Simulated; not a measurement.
CH5BCl2FN: several calculations on one system

## 1. Relaxation

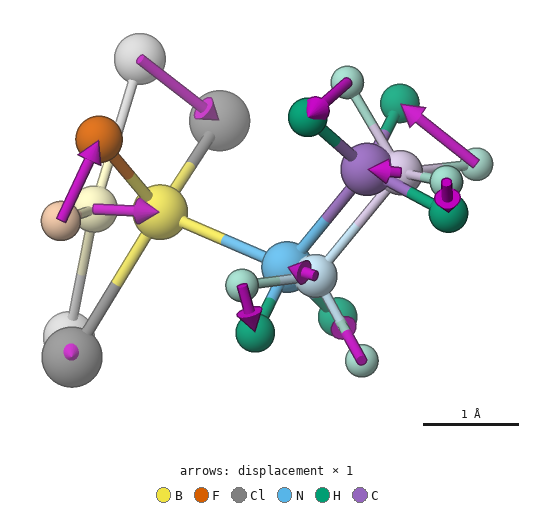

This is a relaxation of CH5BCl2FN. The starting structure is drawn faded, the final one solid; purple arrows show the displacements, at their true length. The two geometries are superimposed by the best rigid fit.

A ball-and-stick model, seen at a tilt.

The run was meant to prepare an end point of a later path (reaction) calculation, from a guessed geometry; whether the relaxed structure still is that end point isn't judged here.

All numbers below come from RKS r2SCAN-D4/def2-SVP. Settings: no spin polarisation; force threshold 0.03 eV/Å; at most 50 steps.

### What happened in the run?

The largest move after the best rigid fit is that of a Cl atom, 1.20 Å. Largest moves by element: Cl 1.20 Å, H 1.03 Å, F 0.95 Å, B 0.76 Å, N 0.37 Å, C 0.37 Å. Some distances before and after: B–N 2.735 → 1.638 Å, B–Cl 1.755 → 1.846 Å, B–F 1.325 → 1.363 Å, C–N 1.454 → 1.479 Å. New bonds form, among them: B–N (2.73 → 1.64 Å). Bond angles that change, for instance: Cl–B–Cl 121.6° → 113.7°, F–B–Cl 118.8° → 113.5°, N–C–H 115.2° → 110.9°. Over 14 accepted moves (15 points after the start) the energy falls by 27.1 kcal/mol. The largest force component goes from 0.86 to 0.022 eV/Å. The line search rejected the trial step at point 1 of the run, counted from 0. Cost: 54 s on 4 threads of Arm Neoverse V1, with other jobs on the host, peak memory 0.21 GiB.

## 2. Relaxation

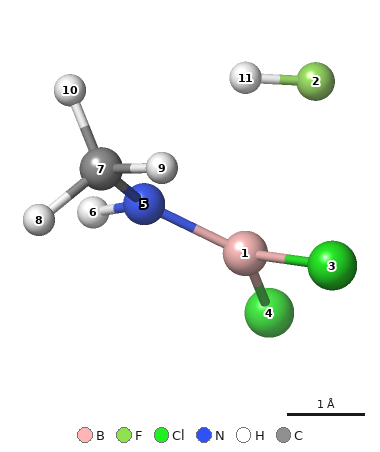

Starting structure of CH5BCl2FN. A ball-and-stick model, seen from a free direction.

The run was meant to prepare an end point of a later path (reaction) calculation, from a guessed geometry; whether the relaxed structure still is that end point isn't judged here.

The calculation used RKS r2SCAN-D4/def2-SVP.

Input file:
```yaml
crystal:
  periodic: [false, false, false]
  atoms:
    - { symbol: B, position_ang: [0.135753, -0.638491, -0.166819] }
    - { symbol: F, position_ang: [-0.578189, 0.927427, 1.687017] }
    - { symbol: Cl, position_ang: [1.691636, 0.147545, -0.410805] }
    - { symbol: Cl, position_ang: [-1.254202, -0.245954, -1.179227] }
    - { symbol: "N", position_ang: [0.004864, -1.766263, 0.777593] }
    - { symbol: H, position_ang: [-0.871289, -2.280826, 0.731205] }
    - { symbol: C, position_ang: [1.077222, -2.415402, 1.506043] }
    - { symbol: H, position_ang: [1.296821, -3.416719, 1.095057] }
    - { symbol: H, position_ang: [1.989314, -1.806895, 1.433154] }
    - { symbol: H, position_ang: [0.835237, -2.532686, 2.576586] }
    - { symbol: H, position_ang: [-0.623067, 0.045164, 1.961495] }
basis:
  gaussian: { orbitals: def2-SVP }
hamiltonian:
  xc: r2scan
  dispersion: d4
relax:
  f_tol: 0.03
  max_steps: 50
```

Run as
```bash
dft run input.yaml --threads 4 --pin off --max-ram 5120MiB --backend cpu --events-out ev --progress --plain --runs-dir out
```

Where does the relaxation end?

After 11 accepted moves (13 points after the start) the energy has fallen by 0.211 eV. The largest force component goes from 1.9 to 0.019 eV/Å. The line search rejected the trial steps at points 3, 10 of the run, counted from 0. F2 moves most after the best rigid fit: 0.85 Å. Largest moves by element: F 0.85 Å, H 0.41 Å, Cl 0.28 Å, B 0.22 Å, C 0.21 Å, N 0.15 Å. Among the contacts that change: B1–N5 1.477 → 1.410 Å, F2–H11 0.925 → 0.940 Å, N5–C7 1.450 → 1.459 Å.

Final geometry:

```xyz
11

B     0.1395   -0.7383   -0.3635
F    -0.3107    0.4809    2.3580
Cl    1.7023    0.0130   -0.6546
Cl   -1.2460   -0.3271   -1.3770
N    -0.0430   -1.6602    0.6880
H    -0.9298   -2.1609    0.6992
C     0.9934   -2.2253    1.5448
H     1.3228   -3.2140    1.1844
H     1.8595   -1.5523    1.5561
H     0.6254   -2.3306    2.5765
H    -0.4091   -0.2682    1.7994
```

After the run, drawn alike:

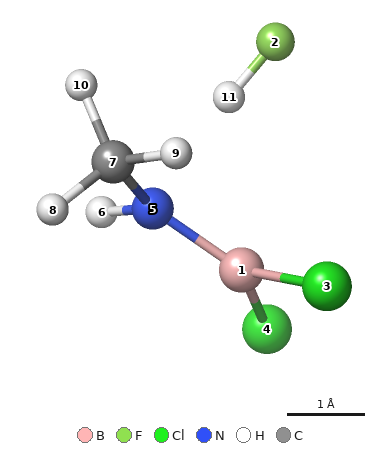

Limits of the set-up: the start holds two separate molecules, 2.3 Å apart at their closest, whose relative position is a soft coordinate.

## 3. Path

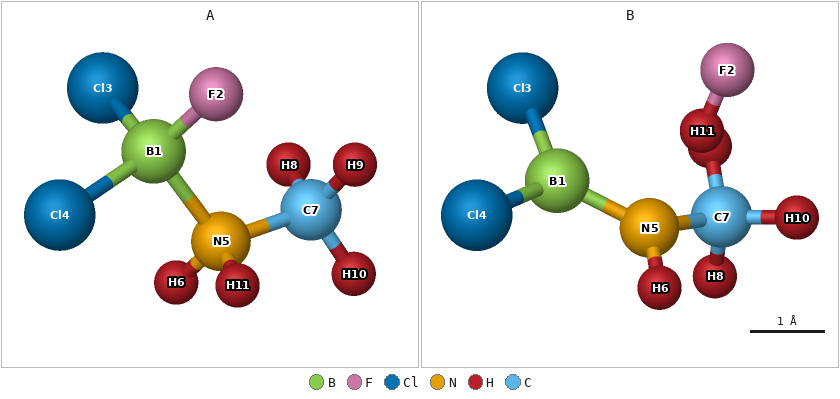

The two relaxed end points of a path for CH5BCl2FN. The picture is a ball-and-stick view, seen at a tilt.

Computed with an electronic-structure code, RKS r2SCAN-D4/def2-SVP.

Run with 5 movable images; climbing image; force threshold 0.03 eV/Å; iteration limit 60.

Start:
```xyz
11

B     0.0944   -0.2573    0.1015
F     0.4146    0.6888    1.0293
Cl    1.4623   -0.6197   -1.0833
Cl   -1.5373    0.0314   -0.7137
N    -0.1348   -1.6449    0.9413
H    -0.3123   -2.3836    0.2539
C     0.9749   -2.0129    1.8469
H     1.8763   -2.1537    1.2375
H     1.1394   -1.1793    2.5399
H     0.7396   -2.9319    2.4008
H    -1.0131   -1.5200    1.4573
```

End:
```xyz
11

B     0.1264   -0.7800   -0.3781
F    -0.5984    0.3921    2.3045
Cl    1.5876    0.1690   -0.6141
Cl   -1.2559   -0.5645   -1.4545
N     0.0216   -1.7090    0.6778
H    -0.7911   -2.3225    0.6590
C     1.0853   -2.1246    1.5853
H     1.5576   -3.0639    1.2531
H     1.8538   -1.3428    1.6232
H     0.6900   -2.2688    2.6020
H    -0.5727   -0.3682    1.7531
```

Question: Predict the minimum-energy path and its barrier.

Answer: Forward barrier 174.4 kJ/mol, backward barrier 43.3 kJ/mol, with image 4 at the top; the reaction energy is +131.0 kJ/mol. Breaking: B1–F2 (1.36 → 1.85 at the top → 3.02 Å), N5–H11 (1.03 → 1.43 at the top → 1.82 Å). Forming: F2–H11 (2.66 → 1.07 at the top → 0.94 Å). The band converged in 19 iterations, with a climbing image at the top.

Energies of the converged images:

| image | path (Å) | E (kJ/mol) |
| --- | --- | --- |
| 0 | 0.00 | 0.0 |
| 1 | 0.81 | 3.5 |
| 2 | 1.61 | 10.3 |
| 3 | 2.42 | 24.5 |
| 4 | 3.23 | 174.4 |
| 5 | 4.10 | 133.0 |
| 6 | 4.97 | 131.0 |

The geometry at the top of the path:

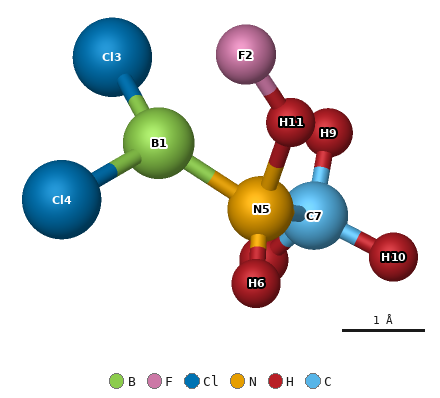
